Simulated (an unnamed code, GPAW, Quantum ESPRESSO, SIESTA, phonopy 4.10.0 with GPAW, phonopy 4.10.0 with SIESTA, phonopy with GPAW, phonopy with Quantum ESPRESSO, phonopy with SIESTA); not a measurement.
# ScAlS3 (Pm-3m): frozen phonons in the unit cell, part 2 of 2

Is this structure of ScAlS3 (Pm-3m) stable at the zone centre, and do the programs agree?

Quantum ESPRESSO 7.5; DFT LDA, scalar-relativistic, plane waves, PseudoDojo norm-conserving pseudopotentials (first level; the others are named where they enter).

So far, highest optical zone-centre mode (no LO-TO term) (cm⁻¹): step 5 (force constants by phonopy, Quantum ESPRESSO LDA (own cell)) 510.

The structure was built from a prototype and need not be the compound's stable phase.

**7. Forces on displaced atoms, GPAW LDA (own cell)**

Level of this step: DFT LDA, scalar-relativistic, plane waves, GPAW PAW setups (GPAW).

The input, forces.py:

```python
import os
import numpy as np
from ase.io import read, write
from gpaw import GPAW, PW, FermiDirac
from glob import glob
from ase.parallel import parprint, world

def calculator(label):
    return GPAW(mode=PW(500), xc='LDA', kpts={'size': (8, 8, 8), 'gamma': True}, occupations=FermiDirac(0.1),
                convergence={'forces': 1e-4, 'density': 1e-7}, maxiter=200, txt=label + '.txt')

forces = []
for name in sorted(glob('POSCAR-*')):
    atoms = read(name, format='vasp')
    atoms.calc = calculator(name.replace('POSCAR', 'disp'))
    forces.append(atoms.get_forces())
    parprint(name, 'energy', round(atoms.get_potential_energy(), 6), 'eV  largest force', round(float(abs(forces[-1]).max()), 5), 'eV/A', flush=True)
if world.rank == 0:
    np.save('forces.npy', np.array(forces))
```

The input, POSCAR:

```
Sc Al S 
 1.0000000000000000
     4.5043398999999962    0.0000000000000000    0.0000000000000000
     0.0000000000000000    4.5043398999999962    0.0000000000000000
     0.0000000000000000    0.0000000000000000    4.5043398999999962
 Sc  Al  S  
   1   1   3
Direct
  0.0000000000000000  0.0000000000000000  0.0000000000000000
  0.5000000000000000  0.5000000000000000  0.5000000000000000
  0.5000000000000000  0.5000000000000000  0.0000000000000000
  0.5000000000000000  0.0000000000000000  0.5000000000000000
  0.0000000000000000  0.5000000000000000  0.5000000000000000
```

The input, displace.py:

```python
import phonopy
from phonopy.interface.calculator import read_crystal_structure, write_supercells_with_displacements

cell, info = read_crystal_structure('POSCAR', interface_mode='vasp')
ph = phonopy.Phonopy(cell, supercell_matrix=[1, 1, 1], primitive_matrix='P')
ph.generate_displacements(distance=0.03)
write_supercells_with_displacements('vasp', ph.supercell, ph.supercells_with_displacements)
ph.save('phonopy_disp.yaml')
print(len(ph.supercells_with_displacements), 'displaced supercells of', len(ph.supercell), 'atoms')
```

Launch:

```
$ python displace.py
$ mpirun -n 4 gpaw python forces.py
```

Output:

```text
POSCAR-001 energy -27.316238 eV  largest force 0.15536 eV/A
POSCAR-002 energy -27.309083 eV  largest force 0.39682 eV/A
POSCAR-003 energy -27.310512 eV  largest force 0.38863 eV/A
```

Numbers from this step:

- net force left over, by displaced cell: 0, 0, 0 eV/Å

The largest force components lie between 0.16 and 0.40 eV/Å.

**8. Force constants by phonopy, GPAW LDA (own cell)**

The input, phonons.py:

```python
import numpy as np
import phonopy

ph = phonopy.load('phonopy_disp.yaml', produce_fc=False, is_nac=False)
f = np.load('forces.npy')
ph.forces = f - f.mean(axis=1, keepdims=True)
ph.produce_force_constants()
ph.symmetrize_force_constants()
ph.run_qpoints([[0, 0, 0]])
print('THz', np.round(ph.qpoints.frequencies[0], 3))
ph.set_irreps([0, 0, 0], degeneracy_tolerance=0.05)
ph.show_irreps()
```

Launch:

```
$ python phonons.py
```

Output:

```text
THz [-7.1   -7.1   -7.1   -6.159 -6.159 -6.159  0.     0.     0.     3.036
  3.036  3.036 15.295 15.295 15.295]

-------------------------------
  Irreducible representations
-------------------------------
q-point: [0. 0. 0.]
Point group: m-3m
Point group at q-point: m-3m

Original rotation matrices:

     1         2         3         4         5         6
 --------  --------  --------  --------  --------  --------
  1  0  0  -1  0  0   0 -1  0   0  1  0  -1  0  0   1  0  0
  0  1  0   0 -1  0   1  0  0  -1  0  0   0 -1  0   0  1  0
  0  0  1   0  0 -1   0  0  1   0  0 -1   0  0  1   0  0 -1

     7         8         9        10        11        12
 --------  --------  --------  --------  --------  --------
  0  1  0   0 -1  0   1  0  0  -1  0  0   0 -1  0   0  1  0
 -1  0  0   1  0  0   0 -1  0   0  1  0  -1  0  0   1  0  0
  0  0  1   0  0 -1   0  0 -1   0  0  1   0  0 -1   0  0  1

    13        14        15        16        17        18
 --------  --------  --------  --------  --------  --------
 -1  0  0   1  0  0   0  1  0   0 -1  0   0  0  1   0  0 -1
  0  1  0   0 -1  0   1  0  0  -1  0  0   1  0  0  -1  0  0
  0  0 -1   0  0  1   0  0 -1   0  0  1   0  1  0   0 -1  0

    19        20        21        22        23        24
 --------  --------  --------  --------  --------  --------
  0  0  1   0  0 -1   0  0  1   0  0 -1   0  0  1   0  0 -1
  0 -1  0   0  1  0  -1  0  0   1  0  0   0  1  0   0 -1  0
  1  0  0  -1  0  0   0 -1  0   0  1  0  -1  0  0   1  0  0

    25        26        27        28        29        30
 --------  --------  --------  --------  --------  --------
  0  0 -1   0  0  1   0  0 -1   0  0  1   0  0 -1   0  0  1
  1  0  0  -1  0  0   0 -1  0   0  1  0  -1  0  0   1  0  0
  0 -1  0   0  1  0  -1  0  0   1  0  0   0  1  0   0 -1  0

    31        32        33        34        35        36
 --------  --------  --------  --------  --------  --------
  0  0 -1   0  0  1   0  1  0   0 -1  0   1  0  0  -1  0  0
[...]
37        38        39        40        41        42
 --------  --------  --------  --------  --------  --------
[...]
43        44        45        46        47        48
 --------  --------  --------  --------  --------  --------
[...]
Transformation matrix:

 1.000  0.000  0.000
 0.000  1.000  0.000
 0.000  0.000  1.000

Rotation matrices after transformation matrix:

     E         i        C4        S4       C4^2       sgh
 --------  --------  --------  --------  --------  --------
[...]
C4        S4       C4^2       sgh       C2        sgd
 --------  --------  --------  --------  --------  --------
[...]
C4^2       sgh       C2        sgd       C3        S6
 --------  --------  --------  --------  --------  --------
[...]
C2        sgd       C3        S6        C4        S4
 --------  --------  --------  --------  --------  --------
[...]
C3        S6        C2        sgd       C3        S6
 --------  --------  --------  --------  --------  --------
[...]
C4        S4        C3        S6        C4        S4
 --------  --------  --------  --------  --------  --------
[...]
0  1  0   0 -1  0   0  0  1   0  0 -1   0  0  1   0  0 -1
  1  0  0  -1  0  0   1  0  0  -1  0  0   0 -1  0   0  1  0

    C3        S6        C2        sgd       C3        S6
 --------  --------  --------  --------  --------  --------
  0 -1  0   0  1  0  -1  0  0   1  0  0   0 -1  0   0  1  0
  0  0  1   0  0 -1   0  0  1   0  0 -1   0  0 -1   0  0  1
 -1  0  0   1  0  0   0  1  0   0 -1  0   1  0  0  -1  0  0

    C2        sgd       C3        S6        C4        S4
 --------  --------  --------  --------  --------  --------
 -1  0  0   1  0  0   0  1  0   0 -1  0   1  0  0  -1  0  0
  0  0 -1   0  0  1   0  0 -1   0  0  1   0  0 -1   0  0  1
  0 -1  0   0  1  0  -1  0  0   1  0  0   0  1  0   0 -1  0

Character table:

  1 (  -7.100): T1u
    ( 3,   0.0) ( 3, 180.0) ( 1,   0.0) ( 1, 180.0) ( 1, 180.0) ( 1,   0.0)
    ( 1,   0.0) ( 1, 180.0) ( 1, 180.0) ( 1,   0.0) ( 1, 180.0) ( 1,   0.0)
    ( 1, 180.0) ( 1,   0.0) ( 1, 180.0) ( 1,   0.0) ( 0,   0.0) ( 0,   0.0)
    ( 1, 180.0) ( 1,   0.0) ( 0,   0.0) ( 0,   0.0) ( 1,   0.0) ( 1, 180.0)
    ( 0,   0.0) ( 0,   0.0) ( 1, 180.0) ( 1,   0.0) ( 0,   0.0) ( 0,   0.0)
    ( 1,   0.0) ( 1, 180.0) ( 0,   0.0) ( 0,   0.0) ( 1,   0.0) ( 1, 180.0)
    ( 0,   0.0) ( 0,   0.0) ( 1, 180.0) ( 1,   0.0) ( 0,   0.0) ( 0,   0.0)
    ( 1, 180.0) ( 1,   0.0) ( 0,   0.0) ( 0,   0.0) ( 1,   0.0) ( 1, 180.0)

  4 (  -6.159): T2u
    ( 3,   0.0) ( 3, 180.0) ( 1, 180.0) ( 1,   0.0) ( 1, 180.0) ( 1,   0.0)
    ( 1, 180.0) ( 1,   0.0) ( 1, 180.0) ( 1,   0.0) ( 1,   0.0) ( 1, 180.0)
    ( 1, 180.0) ( 1,   0.0) ( 1,   0.0) ( 1, 180.0) ( 0,   0.0) ( 0,   0.0)
    ( 1,   0.0) ( 1, 180.0) ( 0,   0.0) ( 0,   0.0) ( 1, 180.0) ( 1,   0.0)
    ( 0,   0.0) ( 0,   0.0) ( 1,   0.0) ( 1, 180.0) ( 0,   0.0) ( 0,   0.0)
    ( 1, 180.0) ( 1,   0.0) ( 0,   0.0) ( 0,   0.0) ( 1, 180.0) ( 1,   0.0)
    ( 0,   0.0) ( 0,   0.0) ( 1,   0.0) ( 1, 180.0) ( 0,   0.0) ( 0,   0.0)
    ( 1,   0.0) ( 1, 180.0) ( 0,   0.0) ( 0,   0.0) ( 1, 180.0) ( 1,   0.0)

  7 (   0.000): T1u
[...]
10 (   3.036): T1u
[...]
13 (  15.295): T1u
    ( 3,   0.0) ( 3, 180.0) ( 1,   0.0) ( 1, 180.0) ( 1, 180.0) ( 1,   0.0)
    ( 1,   0.0) ( 1, 180.0) ( 1, 180.0) ( 1,   0.0) ( 1, 180.0) ( 1,   0.0)
    ( 1, 180.0) ( 1,   0.0) ( 1, 180.0) ( 1,   0.0) ( 0,   0.0) ( 0,   0.0)
    ( 1, 180.0) ( 1,   0.0) ( 0,   0.0) ( 0,   0.0) ( 1,   0.0) ( 1, 180.0)
    ( 0,   0.0) ( 0,   0.0) ( 1, 180.0) ( 1,   0.0) ( 0,   0.0) ( 0,   0.0)
    ( 1,   0.0) ( 1, 180.0) ( 0,   0.0) ( 0,   0.0) ( 1,   0.0) ( 1, 180.0)
    ( 0,   0.0) ( 0,   0.0) ( 1, 180.0) ( 1,   0.0) ( 0,   0.0) ( 0,   0.0)
    ( 1, 180.0) ( 1,   0.0) ( 0,   0.0) ( 0,   0.0) ( 1,   0.0) ( 1, 180.0)
```

Numbers from this step:

```
highest optical zone-centre mode (no LO-TO term) : 510.2 cm⁻¹
lowest optical zone-centre mode                  : -236.8 cm⁻¹
```

No LO-TO term; unit eigenvectors of the mass-weighted matrix. Modes at Γ, with each element's share of the kinetic energy (negative means imaginary):

| mode | frequency (cm⁻¹) | symmetry | Sc % | Al % | S % |
| --- | --- | --- | --- | --- | --- |
| 1 | -236.8 | T1u | 59 | 0 | 41 |
| 2 | -236.8 | T1u | 59 | 0 | 41 |
| 3 | -236.8 | T1u | 59 | 0 | 41 |
| 4 | -205.4 | T2u | 0 | 0 | 100 |
| 5 | -205.4 | T2u | 0 | 0 | 100 |
| 6 | -205.4 | T2u | 0 | 0 | 100 |
| 7 | 0.0 | T1u | 27 | 16 | 57 |
| 8 | 0.0 | T1u | 27 | 16 | 57 |
| 9 | 0.0 | T1u | 27 | 16 | 57 |
| 10 | 101.3 | T1u | 15 | 44 | 41 |
| 11 | 101.3 | T1u | 15 | 44 | 41 |
| 12 | 101.3 | T1u | 15 | 44 | 41 |
| 13 | 510.2 | T1u | 0 | 39 | 61 |
| 14 | 510.2 | T1u | 0 | 39 | 61 |
| 15 | 510.2 | T1u | 0 | 39 | 61 |

The highest optical mode goes from 509.5 cm⁻¹ in the first level to 510.2 cm⁻¹, in a cell 0.4 % larger.

**9. The two compared: Quantum ESPRESSO LDA PseudoDojo 70 (own cell) and GPAW LDA 500 (own cell)**

Modes are matched by rank at each shared wavevector, so modes of unlike symmetry can be paired where their order differs.

Worked out from the results:

| Quantity | Value |
| --- | --- |
| root-mean-square difference | 0.93 cm⁻¹ |
| largest difference | 1.71 cm⁻¹ |

Mode numbers are those of the first run; the acoustic modes at Γ are left out. Frequencies side by side, by row:

| q (reciprocal lattice) | mode | Quantum ESPRESSO LDA PseudoDojo 70 (own cell) (cm⁻¹) | GPAW LDA 500 (own cell) (cm⁻¹) |
| --- | --- | --- | --- |
| 0 0 0 | 1 | -236.5 | -236.8 |
| 0 0 0 | 2 | -236.5 | -236.8 |
| 0 0 0 | 3 | -236.5 | -236.8 |
| 0 0 0 | 4 | -205.5 | -205.4 |
| 0 0 0 | 5 | -205.5 | -205.4 |
| 0 0 0 | 6 | -205.5 | -205.4 |
| 0 0 0 | 10 | 103 | 101.3 |
| 0 0 0 | 11 | 103 | 101.3 |
| 0 0 0 | 12 | 103 | 101.3 |
| 0 0 0 | 13 | 509.5 | 510.2 |
| 0 0 0 | 14 | 509.5 | 510.2 |
| 0 0 0 | 15 | 509.5 | 510.2 |

The largest difference on the solved modes is 1.71 cm⁻¹, 0.34 % of the first level's highest frequency.

**10. Forces on displaced atoms, SIESTA LDA SZP**

Strictly confined atomic orbitals (SZP) keep the basis small; forces then carry an error of the basis and a ripple from the real-space grid.

This step: DFT LDA, numerical atomic orbitals (SZP), PseudoDojo norm-conserving pseudopotentials converted to PSML (SIESTA 5.4.2).

The input, forces.py:

```python
import os
import numpy as np
from ase.io import read, write
from ase.units import Rydberg
from ase.calculators.siesta import Siesta
from ase.calculators.siesta.parameters import Species
from glob import glob

def calculator(label):
    return Siesta(label='siesta', directory=label, command='mpirun -n 4 siesta < PREFIX.fdf > PREFIX.out', xc='PW92', basis_set='SZP',
                  energy_shift=0.005 * Rydberg, mesh_cutoff=800 * Rydberg, spin='non-polarized', pseudo_path=os.path.abspath('pseudo'), symlink_pseudos=True,
                  species=[Species(symbol=e, basis_set='SZP', pseudopotential=e + '.psml') for e in ['Sc', 'Al', 'S']],
                  fdf_arguments={'kgrid.MonkhorstPack': ['8 0 0 0.0', '0 8 0 0.0', '0 0 8 0.0'], 'SCF.DM.Tolerance': 1e-6, 'MaxSCFIterations': 200, 'SCF.MustConverge': True,
                                 'ElectronicTemperature': '0.1 eV', 'SCF.Mixer.Weight': 0.2, 'SCF.Mixer.History': 8, 'Diag.ParallelOverK': True,
                                 'Grid.CellSampling': ['0.5 0.5 0.0', '0.5 0.0 0.5', '0.0 0.5 0.5']})

forces = []
for name in sorted(glob('POSCAR-*')):
    atoms = read(name, format='vasp')
    atoms.calc = calculator(name.replace('POSCAR', 'disp'))
    forces.append(atoms.get_forces())
    print(name, 'energy', round(atoms.get_potential_energy(), 6), 'eV  largest force', round(float(abs(forces[-1]).max()), 5), 'eV/A', flush=True)
np.save('forces.npy', np.array(forces))
```

The input, POSCAR:

```
Sc Al S 
 1.0000000000000000
     4.4977456999999985    0.0000000000000000    0.0000000000000000
     0.0000000000000000    4.4977456999999985    0.0000000000000000
     0.0000000000000000    0.0000000000000000    4.4977456999999985
 Sc  Al  S  
   1   1   3
Direct
  0.0000000000000000  0.0000000000000000  0.0000000000000000
  0.5000000000000000  0.5000000000000000  0.5000000000000000
  0.5000000000000000  0.5000000000000000  0.0000000000000000
  0.5000000000000000  0.0000000000000000  0.5000000000000000
  0.0000000000000000  0.5000000000000000  0.5000000000000000
```

displace.py is that of step 7.

Launch:

```
$ python displace.py
$ python forces.py
```

Output:

```text
POSCAR-001 energy -2285.091527 eV  largest force 0.15644 eV/A
POSCAR-002 energy -2285.082955 eV  largest force 0.51977 eV/A
POSCAR-003 energy -2285.084706 eV  largest force 0.49141 eV/A
```

Numbers from this step:

```yaml
net_force_left_over_by_displaced_cell: 1.60e-4, 0, 1.90e-4 eV/Å
```

The largest force components lie between 0.16 and 0.52 eV/Å.

**11. From forces to phonons, SIESTA LDA SZP**

phonons.py is that of step 8.

Launch:

```
$ python phonons.py
```

Output:

```text
THz [-7.257 -7.257 -7.257 -6.245 -6.245 -6.245 -0.    -0.     0.     2.377
  2.377  2.377 17.337 17.337 17.337]

-------------------------------
  Irreducible representations
-------------------------------
q-point: [0. 0. 0.]
Point group: m-3m
Point group at q-point: m-3m

Original rotation matrices:

     1         2         3         4         5         6
 --------  --------  --------  --------  --------  --------
  1  0  0  -1  0  0   0 -1  0   0  1  0  -1  0  0   1  0  0
  0  1  0   0 -1  0   1  0  0  -1  0  0   0 -1  0   0  1  0
  0  0  1   0  0 -1   0  0  1   0  0 -1   0  0  1   0  0 -1

     7         8         9        10        11        12
 --------  --------  --------  --------  --------  --------
[...]
13        14        15        16        17        18
 --------  --------  --------  --------  --------  --------
[...]
37        38        39        40        41        42
[...]
43        44        45        46        47        48
[...]
Transformation matrix:

 1.000  0.000  0.000
 0.000  1.000  0.000
[...]
C2        sgd       C3        S6        C4        S4
[...]
C3        S6        C2        sgd       C3        S6
[...]
C4        S4        C3        S6        C4        S4
[...]
C3        S6        C2        sgd       C3        S6
 --------  --------  --------  --------  --------  --------
[...]
C2        sgd       C3        S6        C4        S4
 --------  --------  --------  --------  --------  --------
[...]
0  0 -1   0  0  1   0  0 -1   0  0  1   0  0 -1   0  0  1
  0 -1  0   0  1  0  -1  0  0   1  0  0   0  1  0   0 -1  0

Character table:

  1 (  -7.257): T1u
    ( 3,   0.0) ( 3, 180.0) ( 1,   0.0) ( 1, 180.0) ( 1, 180.0) ( 1,   0.0)
    ( 1,   0.0) ( 1, 180.0) ( 1, 180.0) ( 1,   0.0) ( 1, 180.0) ( 1,   0.0)
    ( 1, 180.0) ( 1,   0.0) ( 1, 180.0) ( 1,   0.0) ( 0,   0.0) ( 0,   0.0)
[...]
4 (  -6.245): T2u
[...]
7 (  -0.000): T1u
[...]
10 (   2.377): T1u
[...]
13 (  17.337): T1u
[...]
( 0,   0.0) ( 0,   0.0) ( 1, 180.0) ( 1,   0.0) ( 0,   0.0) ( 0,   0.0)
    ( 1, 180.0) ( 1,   0.0) ( 0,   0.0) ( 0,   0.0) ( 1,   0.0) ( 1, 180.0)
```

Numbers from this step:

```yaml
highest_optical_zone_centre_mode_no_lo_to_term: 578.3 cm⁻¹
lowest_optical_zone_centre_mode: -242.1 cm⁻¹
```

No LO-TO term; unit eigenvectors of the mass-weighted matrix. The modes at Γ (shares of kinetic energy by element, %) (negative means imaginary):

| mode | frequency (cm⁻¹) | symmetry | Sc % | Al % | S % |
| --- | --- | --- | --- | --- | --- |
| 1 | -242.1 | T1u | 56 | 1 | 44 |
| 2 | -242.1 | T1u | 56 | 1 | 44 |
| 3 | -242.1 | T1u | 56 | 1 | 44 |
| 4 | -208.3 | T2u | 0 | 0 | 100 |
| 5 | -208.3 | T2u | 0 | 0 | 100 |
| 6 | -208.3 | T2u | 0 | 0 | 100 |
| 7 | 0.0 | T1u | 27 | 16 | 57 |
| 8 | 0.0 | T1u | 27 | 16 | 57 |
| 9 | 0.0 | T1u | 27 | 16 | 57 |
| 10 | 79.3 | T1u | 17 | 43 | 39 |
| 11 | 79.3 | T1u | 17 | 43 | 39 |
| 12 | 79.3 | T1u | 17 | 43 | 39 |
| 13 | 578.3 | T1u | 0 | 40 | 60 |
| 14 | 578.3 | T1u | 0 | 40 | 60 |
| 15 | 578.3 | T1u | 0 | 40 | 60 |

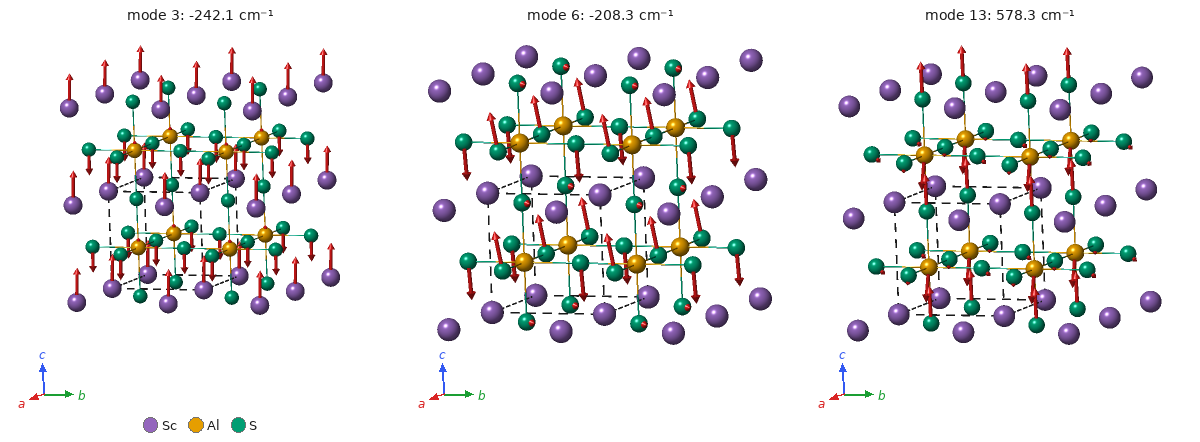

Displacement patterns of modes 3, 6 and 13 at Γ; arrows are exaggerated. 2×2×2 cells are drawn. Some periodic images of atoms are drawn too.

The highest optical mode goes from 510 cm⁻¹ in the first level to 578 cm⁻¹ in the same cell.

**12. The two compared: Quantum ESPRESSO LDA PseudoDojo 70 (own cell) and SIESTA LDA SZP**

Numbers from this step:

- root-mean-square difference: 36.51 cm⁻¹
- largest difference: 68.78 cm⁻¹

Optical modes, paired by symmetry label. Frequencies side by side, by row:

| q (reciprocal lattice) | mode | Quantum ESPRESSO LDA PseudoDojo 70 (own cell) (cm⁻¹) | SIESTA LDA SZP (cm⁻¹) |
| --- | --- | --- | --- |
| 0 0 0 | 1 | -236.5 | -242.1 |
| 0 0 0 | 2 | -236.5 | -242.1 |
| 0 0 0 | 3 | -236.5 | -242.1 |
| 0 0 0 | 4 | -205.5 | -208.3 |
| 0 0 0 | 5 | -205.5 | -208.3 |
| 0 0 0 | 6 | -205.5 | -208.3 |
| 0 0 0 | 10 | 103 | 79.29 |
| 0 0 0 | 11 | 103 | 79.29 |
| 0 0 0 | 12 | 103 | 79.29 |
| 0 0 0 | 13 | 509.5 | 578.3 |
| 0 0 0 | 14 | 509.5 | 578.3 |
| 0 0 0 | 15 | 509.5 | 578.3 |

The largest difference on the solved modes is 68.8 cm⁻¹, 13 % of the first level's highest frequency, on a mode that goes from 510 to 578 cm⁻¹.

**13. All levels side by side**

Results are set side by side.

Optical modes at the zone centre, no LO-TO term. Levels:

| level | volume (Å³/atom) | highest (cm⁻¹) | median (cm⁻¹) | lowest optical (cm⁻¹) | imaginary modes |
| --- | --- | --- | --- | --- | --- |
| Quantum ESPRESSO LDA PseudoDojo 70 (own cell) | 18.2 | 509.5 | -51.3 | -236.5 | 6 |
| GPAW LDA 500 (own cell) | 18.28 | 510.2 | -52.1 | -236.8 | 6 |
| SIESTA LDA SZP | 18.2 | 578.3 | -64.5 | -242.1 | 6 |

The highest mode spans 509.5 to 578.3 cm⁻¹ over the rows.

**14. Outcome**

- space group after relaxation: Pm-3m
- highest and lowest optical mode, Quantum ESPRESSO LDA PseudoDojo 70 (own cell): 510 and -236 cm⁻¹
- highest and lowest optical mode, GPAW LDA 500 (own cell): 510 and -237 cm⁻¹
- highest and lowest optical mode, SIESTA LDA SZP: 578 and -242 cm⁻¹
- highest optical zone-centre mode (no LO-TO term) (first level): 509.5 cm⁻¹

In words: With Quantum ESPRESSO LDA the optical modes of ScAlS3 at the zone centre run from 237i to 510 cm⁻¹, so the structure is a saddle point at this level. In the first level's cell, SIESTA LDA SZP misses Quantum ESPRESSO LDA PseudoDojo 70 by 7.2 % of its highest frequency (root mean square). Each in its own relaxed cell, GPAW LDA 500 misses Quantum ESPRESSO LDA PseudoDojo 70 by 0.18 % of its highest frequency (root mean square). GPAW LDA 500 (own cell) and SIESTA LDA SZP stand 7.0 % apart by the same measure. Imaginary modes count as negative numbers here; near zero a small change of the force constants moves a frequency far, so these shares overstate differences in soft modes and another measure could rank the levels otherwise. Where modes are paired by rank, a crossing of modes can hide larger changes than these shares show. Every level has imaginary modes at the zone centre, so this structure is a saddle point. These are harmonic frequencies at zero temperature: anharmonic shifts and linewidths and thermal expansion are left out. In a metal the frequencies hang on the k mesh and the smearing, most of all near Kohn anomalies. The unnamed code's run uses PAW files made for PBE under another functional. The structure is a hypothetical one, built on a prototype. The electrons are smeared by 0.1 eV in the forces, which acts like an electron temperature; in a metal or semimetal, modes can move by several per cent with it and with the k mesh.

[Host names and launcher messages were left out of these logs when they were recorded.]

[Logs are printed without paths, hosts, clocks, repeated set-up lines and the standing remarks that a program may print on its own settings, such as how far it seeks lower states.]

[Hosts, paths, dates, database ids (printed as entryN), source tags and the programs' standing remarks are cut or masked in the printed files.]
